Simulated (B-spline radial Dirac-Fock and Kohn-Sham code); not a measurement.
Th⁶⁰⁺ ([Ar] 3d10 4s2). The calculation used the impulse approximation on Dirac–Fock orbitals (average of configuration) (a B-spline radial code).

A figure with this caption is to be made: «Compton profiles of the subshells 1s1/2, 3p1/2 and 3d3/2, per electron.» What will it show?

1s1/2: J(0) = 0.00769, half width 54 a.u., ⟨p⟩ = 107 a.u.; 3p1/2: J(0) = 0.0342, half width 13 a.u., ⟨p⟩ = 23.1 a.u.; 3d3/2: J(0) = 0.0242, half width 19 a.u., ⟨p⟩ = 24.4 a.u. Of these the tallest at pz = 0 is 3p1/2.

The result:

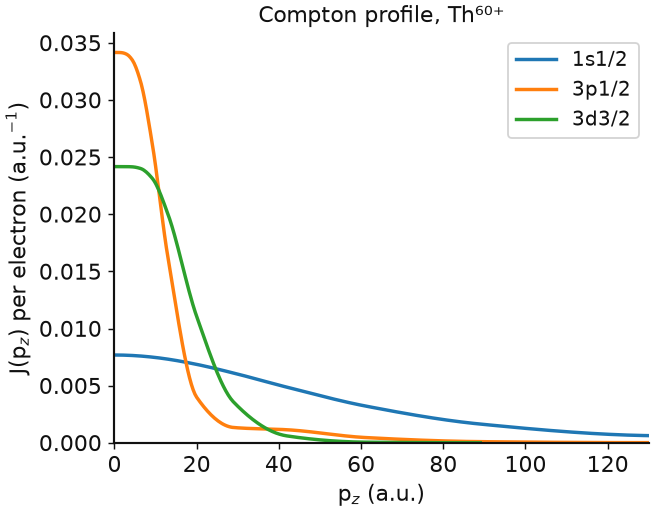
